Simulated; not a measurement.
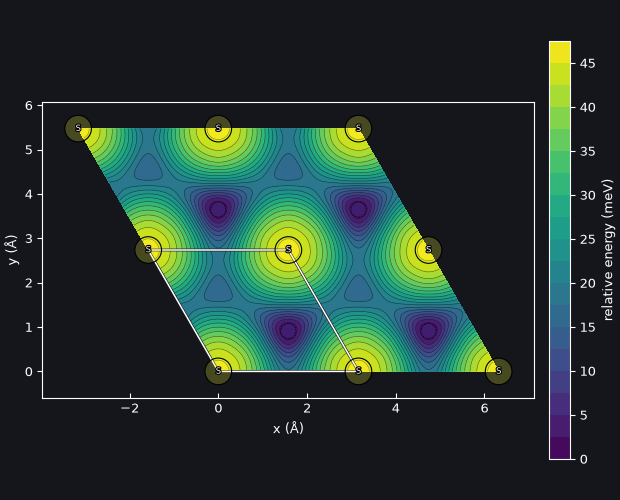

CO on a two-dimensional sheet of WS₂ of the 1H type (3 atoms of substrate and one adsorbate in a 1 × 1 cell). 
- CO is moved over the surface cell; relaxed at each place: the height of the adsorbate's atoms and the top layer of the substrate; the origin of the map has the adsorbate above S2.
- Places are given modulo a cell vector. The map is drawn in real space over the plane of the surface.
- The grid has 6 × 6 points; 10 points were computed and 26 follow by symmetry.
- All energies are given in meV relative to the lowest grid point.
- With one adsorbate in each 1 × 1 cell, its nearest image is 3.2 Å away, so neighbouring adsorbates interact.
- Theory: DFT PBE+D3(BJ), scalar-relativistic, plane waves, PAW. Settings: cutoff 420 eV, k-mesh 9×9×1, gaussian smearing 0.05 eV, no spin polarisation.

Drawn: filled contours, labelled circles for the atoms of the top layer and small ones for the second layer, the outline of one cell of the 2 × 2 shown. Between grid points the surface is interpolated.

The lowest grid point is at a threefold hollow over a second-layer W atom, (4/6, 2/6) of the cell vectors. A higher local minimum lies near a threefold hollow, (2/6, 4/6) of the cell vectors (15.5 meV above the lowest at that grid point). The highest grid point, the top site over a surface S atom, (0/6, 0/6) of the cell vectors, lies 45.7 meV above the lowest. On the interpolated surface the easiest way out of the lowest well to the well at a threefold hollow, (2/6, 4/6) of the cell vectors passes a barrier of about 19 meV.

CO is replaced by N₂; all else is set up alike.

Question: How does the landscape change?

Answer: The lowest place stays at a threefold hollow over a second-layer W atom, (4/6, 2/6) of the cell vectors. The span from the lowest to the highest grid point shrinks from 45.7 to 31.2 meV. The easiest pass out of the lowest well goes from about 19 to about 11 meV on the interpolated surfaces. Higher wells of the new map: a threefold hollow, (2/6, 4/6) of the cell vectors, 7.8 meV up (that grid point lay 15.5 meV up before).

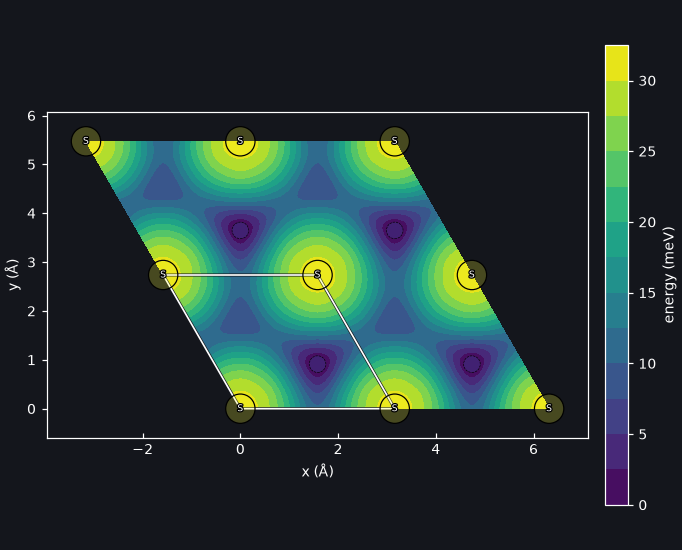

The map after the change, on a colour scale of its own. Drawn: filled contours, labelled circles for the atoms of the top layer and small ones for the second layer, the outline of one cell of the 2 × 2 shown. Between grid points the surface is interpolated.

PAW datasets: the set soft_1.

Of two timed runs behind this (inputs of 5 atoms), the shorter took 16 min of wall time and the longer 18 min, on one thread of Arm Neoverse V2 or Intel Xeon Platinum 8488C (Sapphire Rapids). Launch command: `dft run input.yaml --threads 1 --pin off --max-ram 3072MiB --backend cpu --events-out ev --progress --plain --runs-dir out`. The hosts were shared, so the times are rough. The program was a development build.
